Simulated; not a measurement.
# Elastic response of graphene/graphane periodic stack (74 atoms), part 3 of 3

Aim: relax graphene/graphane periodic stack (74 atoms), then change its volume and shape to read moduli from the stress.

Kohn-Sham DFT, PBEsol, PAW (set soft_2), plane waves.

So far. Step 10 (Stretched by 1 % along x): The relaxation converged after 2 steps, 1.6e-5 eV below its start, with a largest force component of 0.041 eV/Å. Step 10 (Stretched by 1 % along x): Stretched by 1 % along x: the energy stands 0.119 eV above that of the reference, at a pressure of -2.64 GPa.

## Step 11: Compressed by 1 % along x

The relaxed cell is strained along x alone, which gives the stiffness along x and its coupling to y and z.

The input, input.yaml:

```yaml
crystal:
  lattice:
    - [8.73016, 0.0, 0.00296]
    - [-4.36508, 7.63692, -0.00202]
    - [0.00276, -0.00059, 8.73282]
  atoms:
    [... the 74 atom lines of step 4 ...]
kpoints:
  mp_grid: { grid: [3, 3, 2] }
hamiltonian:
  xc: pbesol
scf:
  occupations: { method: fermi_dirac, width: 0.05 }
output:
  forces: true
  eigenvalues: true
  stress: true
relax:
  f_tol: 0.05
  max_steps: 70
```

Run with:

```bash
$ dft run input.yaml --threads 8 --pin off --max-ram 15872MiB --backend cpu --events-out ev --progress --plain --runs-dir out
```

Numbers of over 12 decimals in the logs are rounded to 6 here.

The program printed:

```text
[...]
Crystal: 74 atoms, lattice volume = 582.230 Å³
Basis set: ecut = 420 eV, 11427 PW (Γ), exchange–correlation on 120×120×120 points (8 copies of the dense FFT grid, shifted against one another)
Bands: 186, of which v1, the nominal top of the filled ones, is band 112 counted from 1 (111 counted from 0)
Symmetry: 1 space group operations
[...]
k-points: 10 of 18 (time reversal used)
[...]
SCF iter   1: F=—  HF=-12716.254914 eV  |F-HF|=—  |Δ(HF+E_count)|=         —  Δρ=5.68e-3  dr2=7.93e-1  ethr=1.77e-3  ⟨swp⟩=6.0  Hψ=8408  notcnv=0  defer=242
[...]
SCF iter   6: F=—  HF=-12715.906888 eV  |F-HF|=—  |Δ(HF+E_count)|=   9.70e-5  Δρ=6.27e-5  dr2=1.02e-4  ethr=1.97e-7  ⟨swp⟩=2.0  Hψ=2193  notcnv=0  defer=662
SCF iter   7: F=-12715.906841 eV  HF=-12715.906867 eV  |F-HF|=2.56e-5  |Δ(HF+E_count)|=   2.18e-5  Δρ=3.00e-5  dr2=2.88e-5  ethr=2.79e-8  ⟨swp⟩=20.3  Hψ=14319  notcnv=0
SCF 1 converged in 7 iterations: F = -12715.906841 eV  dr2 = 2.88e-5
[...]
relax step   1: F+E_penalty+E_count = -12715.90684102 eV  Δ(F+E_penalty+E_count) = +0.000e0 eV  max|allowed force component| = 5.997e-2 eV/Å  Δτ_max = 0.0000 Å  (7 SCF iters, dr2 threshold 6.25e-5 eV, accepted)
[...]
SCF iter   1: F=—  HF=-12715.907810 eV  |F-HF|=—  |Δ(HF+E_count)|=         —  Δρ=2.76e-4  dr2=2.43e-4  ethr=1.04e-7  ⟨swp⟩=2.0  Hψ=5047  notcnv=0  defer=229
[...]
SCF iter   4: F=—  HF=-12715.907954 eV  |F-HF|=—  |Δ(HF+E_count)|=   2.03e-7  Δρ=5.80e-6  dr2=4.62e-7  ethr=4.46e-11  ⟨swp⟩=11.8  Hψ=9512  notcnv=0
SCF iter   5: F=-12715.907954 eV  HF=-12715.907954 eV  |F-HF|=1.38e-8  |Δ(HF+E_count)|=   1.28e-7  Δρ=1.42e-6  dr2=1.81e-8  ethr=4.46e-11  ⟨swp⟩=3.0  Hψ=5681  notcnv=0
SCF 2 converged in 5 iterations: F = -12715.907954 eV  dr2 = 1.81e-8
relax step   2: F+E_penalty+E_count = -12715.90795415 eV  Δ(F+E_penalty+E_count) = -1.113e-3 eV  max|allowed force component| = 2.838e-2 eV/Å  Δτ_max = 0.0019 Å  (5 SCF iters, accepted)
SCF converged after 5 iterations
Free energy (F): -12715.907954 eV
[...]
Internal energy: -12715.884647 eV  (E = F + TS)
E sigma→0 (E₀):  -12715.896301 eV
Entropy (-TS):   -0.023307 eV (-0.315 meV/atom)
Fermi energy:    4.605241 eV
[...]
Σ components = -12715.907954   (vs F -12715.907954, Δ=0.00e0)
--- Forces (eV/Å), atoms counted from 1 ---
  atom   1  C      0.01731684    -0.01773684     0.00031763
  atom   2  C     -0.01701133     0.01812105     0.00031336
  atom   3  C      0.01687116    -0.01691739    -0.00007016
  atom   4  C     -0.01518948     0.01693349    -0.00004524
[...]
atom  74  H      0.00169865    -0.00000737     0.00205444
  max |Σ_I F_I| component: 5.48e-6 eV/Å
--- Stress (GPa, compression-positive) ---
        6.929637       0.004390       0.028516
        0.004389       1.352260      -0.000139
        0.028518      -0.000139       0.009497
  P = ⅓ Tr σ = 2.7638 GPa (27.638 kbar)
--- Band table (eV; the first three rows and the last of 10) ---
[...]
--- Relaxed structure (2 steps of the walk, 2 accepted, 0 SCFs on fresh bases) ---
  F+E_penalty+E_count = -12715.90795415 eV   max|allowed force component| = 2.838e-2 eV/Å
  atoms:
    - { symbol: C, position: [0.256408, 0.897374, 0.999471] }
    - { symbol: C, position: [0.205116, 0.717913, 0.999342] }
    - { symbol: C, position: [0.333336, 0.666604, 0.999056] }
    - { symbol: C, position: [0.282038, 0.487141, 0.998925] }
[...]
- { symbol: H, position: [0.933887, 0.420510, 0.345461] }
```

It took 60 s on 8 threads of Arm Neoverse V1, shared host; peak memory 4.1 GiB.

The relaxation converged after 2 steps, 0.00111 eV below its start, with a largest force component of 0.028 eV/Å.

Compressed by 1 % along x: the energy stands 0.125 eV above that of the reference, at a pressure of 2.76 GPa.

## Step 12: Sheared by 2 % in xy

A shear of the relaxed cell gives the modulus that volume changes can't reach.

input.yaml, the sections that differ from step 11:

```yaml
crystal:
  lattice:
    - [8.81834, 0.08818, 0.00296]
    - [-4.3328, 7.59283, -0.00202]
    - [0.00278, -0.00056, 8.73282]
  atoms:
    [... the 74 atom lines of step 4 ...]
# kpoints, hamiltonian, scf, output, relax: as in step 11
```

The program printed:

```text
[...]
Crystal: 74 atoms, lattice volume = 588.053 Å³
Basis set: ecut = 420 eV, 11523 PW (Γ), exchange–correlation on 120×120×120 points (8 copies of the dense FFT grid, shifted against one another)
Bands: 186, of which v1, the nominal top of the filled ones, is band 112 counted from 1 (111 counted from 0)
Symmetry: 1 space group operations
[...]
k-points: 10 of 18 (time reversal used)
[...]
SCF iter   1: F=—  HF=-12716.178286 eV  |F-HF|=—  |Δ(HF+E_count)|=         —  Δρ=5.63e-3  dr2=7.94e-1  ethr=1.77e-3  ⟨swp⟩=6.0  Hψ=8406  notcnv=0  defer=240
[...]
SCF iter   6: F=-12715.829729 eV  HF=-12715.829723 eV  |F-HF|=5.62e-6  |Δ(HF+E_count)|=   1.07e-6  Δρ=5.06e-5  dr2=2.00e-5  ethr=2.79e-8  ⟨swp⟩=21.0  Hψ=15710  notcnv=0
SCF 1 converged in 6 iterations: F = -12715.829729 eV  dr2 = 2.00e-5
[...]
relax step   1: F+E_penalty+E_count = -12715.82972861 eV  Δ(F+E_penalty+E_count) = +0.000e0 eV  max|allowed force component| = 9.779e-2 eV/Å  Δτ_max = 0.0000 Å  (6 SCF iters, dr2 threshold 6.25e-5 eV, accepted)
[...]
SCF iter   5: F=-12715.832534 eV  HF=-12715.832534 eV  |F-HF|=2.50e-8  |Δ(HF+E_count)|=   2.57e-7  Δρ=3.46e-6  dr2=8.53e-8  ethr=4.46e-11  ⟨swp⟩=11.2  Hψ=9136  notcnv=0
SCF 2 converged in 5 iterations: F = -12715.832534 eV  dr2 = 8.53e-8
relax step   2: F+E_penalty+E_count = -12715.83253383 eV  Δ(F+E_penalty+E_count) = -2.805e-3 eV  max|allowed force component| = 4.964e-2 eV/Å  Δτ_max = 0.0036 Å  (5 SCF iters, accepted)
SCF converged after 5 iterations
Free energy (F): -12715.832534 eV
[...]
Internal energy: -12715.820305 eV  (E = F + TS)
E sigma→0 (E₀):  -12715.826419 eV
Entropy (-TS):   -0.012229 eV (-0.165 meV/atom)
Fermi energy:    4.497138 eV
[...]
--- Forces (eV/Å), atoms counted from 1 ---
  atom   1  C      0.04834335     0.03924087     0.00019142
  atom   2  C     -0.04794157    -0.03873146     0.00012606
  atom   3  C      0.04796547     0.04045936    -0.00008565
  atom   4  C     -0.04562332    -0.03969604    -0.00016658
  atom   5  C      0.04727784     0.03979737     0.00013752
  atom   6  C     -0.04964392    -0.04038907    -0.00011322
  atom   7  C      0.04735087     0.03881475    -0.00014610
  atom   8  C     -0.04812475    -0.03966677    -0.00018432
  atom   9  C      0.04765034     0.04079916    -0.00014702
  atom  10  C     -0.04858854    -0.03883157     0.00001118
  atom  11  C      0.04937002     0.03918964     0.00001129
  atom  12  C     -0.04929759    -0.04003317    -0.00010737
  atom  13  C      0.04771548     0.03974655    -0.00016069
  atom  14  C     -0.04663123    -0.04130795    -0.00038159
[...]
atom  73  H      0.00021220    -0.00331831    -0.00173127
  atom  74  H     -0.00008734     0.00337054     0.00145104
  max |Σ_I F_I| component: 7.57e-5 eV/Å
--- Stress (GPa, compression-positive) ---
        0.136086      -5.631370      -0.003713
       -5.631371       0.101209       0.037456
       -0.003711       0.037456       0.019300
  P = ⅓ Tr σ = 0.0855 GPa (0.855 kbar)
--- Band table (eV; the first three rows and the last of 10) ---
[...]
--- Relaxed structure (2 steps of the walk, 2 accepted, 0 SCFs on fresh bases) ---
  F+E_penalty+E_count = -12715.83253383 eV   max|allowed force component| = 4.964e-2 eV/Å
  atoms:
    - { symbol: C, position: [0.256486, 0.897447, 0.999457] }
    - { symbol: C, position: [0.205092, 0.717884, 0.999319] }
    - { symbol: C, position: [0.333412, 0.666675, 0.999047] }
    - { symbol: C, position: [0.282013, 0.487112, 0.998902] }
[...]
- { symbol: H, position: [0.933866, 0.420054, 0.345556] }
```

Wall time 57 s (8 threads); peak memory 4.1 GiB.

The relaxation converged after 2 steps, 0.00281 eV below its start, with a largest force component of 0.050 eV/Å.

Sheared by 2 % in xy: the energy stands 0.200 eV above that of the reference, at a pressure of 0.0855 GPa.

## Step 13: Pressure against volume

Atoms are relaxed at each volume, in the scaled cell.

```csv
volume change (%),volume (Å³/atom),energy change (meV/atom),pressure (GPa),largest move on relaxing (Å),bonds
-10,7.153,51.92,22.56,0.10,99
-6,7.471,17.56,12.37,0.03,99
-3,7.709,4.15,5.76,0.02,99
+0,7.947,0.00,0.01,-,99
+3,8.186,3.77,-5.00,0.02,99
+6,8.424,14.59,-9.36,0.03,99
```

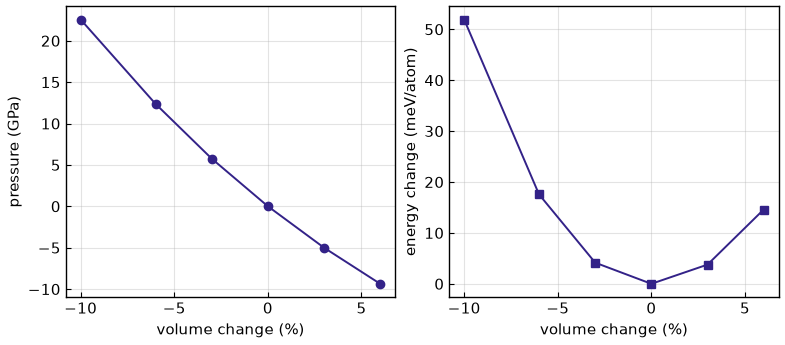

Pressure and energy against volume.

## Step 14: Uniaxial strain and shear

Stress (GPa, compression positive) less that of the relaxed cell, atoms relaxed:

```csv
strain,xx,yy,zz,xy,energy change (meV/atom)
stretched by 1 % along x,-6.563,-1.246,-0.113,0.004,1.61
compressed by 1 % along x,6.924,1.348,0.004,0.004,1.69
sheared by 2 % in xy,0.131,0.097,0.014,-5.631,2.71
```

## Step 15: What came out

The bulk modulus, from the slope of pressure against ln V over the three points nearest the relaxed volume, is 179 GPa; a quadratic over all points gives a pressure derivative of about 3.6. In the Cartesian axes of the cell, finite differences give C11 = 674, C12 = 130, C13 = 5.88 and C66 = 282 GPa (the shear of 2 % is the engineering strain, εxy = 0.01).

**Limits.** Strains are finite and relaxations stop at the force tolerance of the input, which can leave moduli too stiff; they are those of a static cell at zero temperature. Volumes are changed with the cell's shape held, so in an anisotropic solid the modulus lies over the one under free hydrostatic load; in a stack of weakly bound layers it follows the stiffness within the layers and can be several times the hydrostatic modulus. The program notes that the SCF threshold of the relaxations is loose for the stress. The reference functional has no dispersion term, which matters for the binding between molecules or layers.

The DFT runs together took 16 min of wall time.

[Logs are printed without paths, hosts, clocks, repeated set-up lines and the standing remarks that a program may print on its own settings, such as how far it seeks lower states.]

[Hosts, paths, dates, database ids (printed as entryN), source tags and the programs' standing remarks are cut or masked in the printed files.]
